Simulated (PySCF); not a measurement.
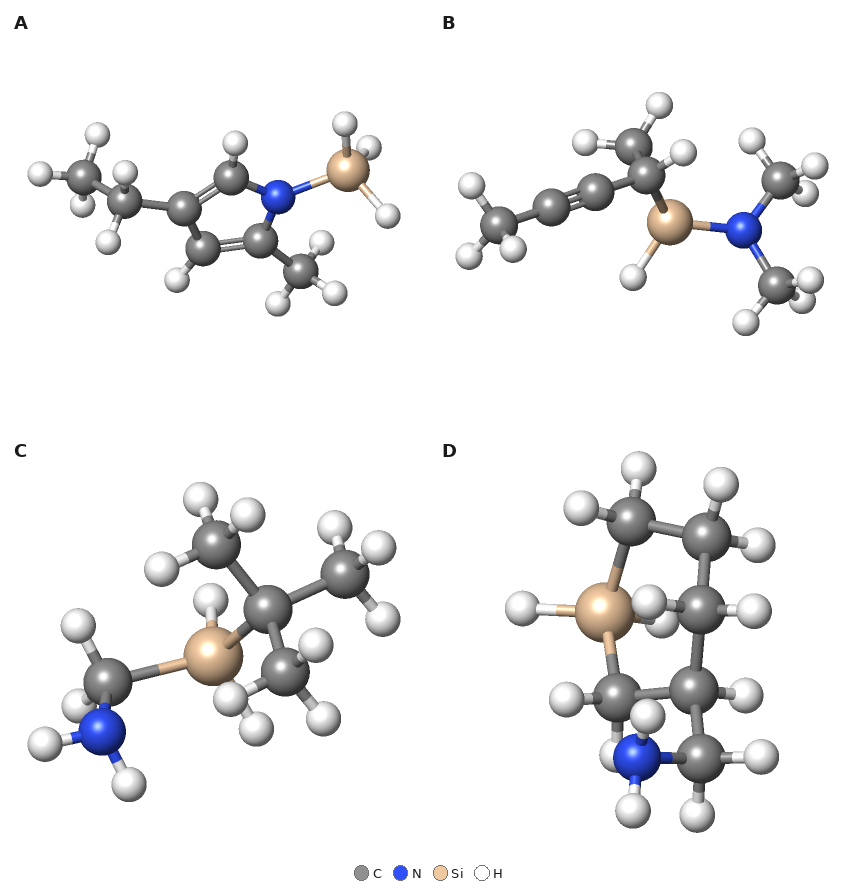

Figure drawn from computed geometries.

```xyz
23
charge 0, multiplicity 1
N    -2.7186    0.4539    0.4159
C    -2.1235   -0.3354   -0.6461
C    -0.5918   -0.3083   -0.5956
C    -0.0799   -0.9321    0.7092
C     1.4322   -1.1427    0.7904
C     2.2403    0.1596    0.8114
Si    1.8132    1.2003   -0.7019
C    -0.0625    1.1149   -0.8242
H    -2.7025   -0.0541    1.2970
H    -3.6955    0.6505    0.2165
H    -2.4553   -1.3966   -0.6568
H    -2.4410    0.0954   -1.6102
H    -0.2427   -0.9533   -1.4250
H    -0.5788   -1.9075    0.8462
H    -0.3983   -0.2964    1.5561
H     1.7517   -1.7640   -0.0667
H     1.6607   -1.7380    1.6910
H     1.9882    0.7413    1.7162
H     3.3215   -0.0470    0.8647
H     2.4402    0.5876   -1.9206
H     2.3118    2.6081   -0.5874
H    -0.4074    1.4959   -1.8004
H    -0.5122    1.7755   -0.0624
```

Which panel shows the molecule in this file?

D. The file holds C6H15NSi, `NC[C@@H]1CCC[SiH2]C1`.

Cost: 4 timed runs behind this (inputs of 22 to 23 atoms) needed 90 s to 12 min of wall time each, on one thread of Arm Neoverse N1. The hosts were shared, so the times are rough.
